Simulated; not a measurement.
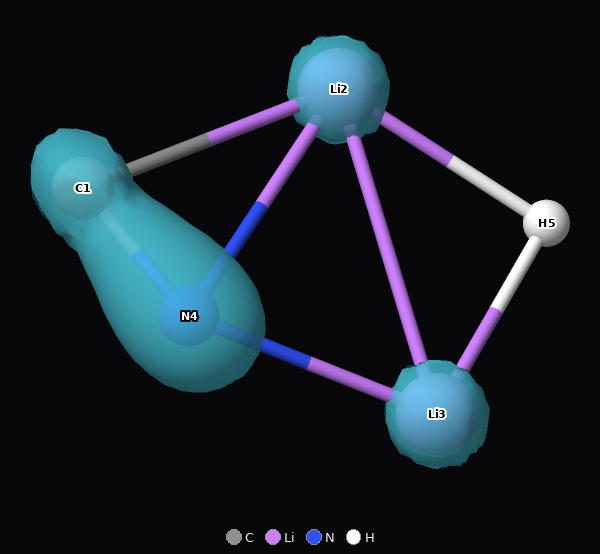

Figure. CHLi2N. Isosurface of the total electron density at 2 e/Å³ (cyan), seen at a tilt.

Geometry: B3LYP/6-31G*.

The calculation used isolated molecule in a Gaussian basis; Kohn-Sham density functional theory, functional PBE0.

```yaml
atoms:
  - { symbol: C, position_ang: [1.2780, 0.1096, -0.6678] }
  - { symbol: Li, position_ang: [-0.2674, 0.5152, 0.7605] }
  - { symbol: Li, position_ang: [-1.4283, -1.1614, -0.6978] }
  - { symbol: N, position_ang: [0.3762, -0.5718, -1.0087] }
  - { symbol: H, position_ang: [-1.8607, -0.2395, 0.7361] }
```

### How is the density connected at this value?

At this value the surface falls into three separate pieces. It bridges the sampled C–N (1.18 Å) contacts, where the density stays above the isovalue. It is pinched off along the sampled Li–N (1.92 Å), C–Li (2.14 Å) and Li–Li (2.51 Å) contacts. On the grid the lowest density along these lines, outside the cores, is 3.2 e/Å³ (C–N, 1.18 Å), 0.34 e/Å³ (Li–N, 1.92 Å), 0.21 e/Å³ (C–Li, 2.14 Å) and 0.1 e/Å³ (Li–Li, 2.51 Å).

Time and hardware: the run behind this (5 atoms in its input) took 1.8 s of wall time on one thread of Intel Xeon Platinum 8581C (Emerald Rapids). Launch command: `dft run input.yaml --threads 1 --pin off --max-ram 2610MiB --events-out events.jsonl --progress --plain --runs-dir runs`. The host was shared, so the time is rough. The program was a development build.
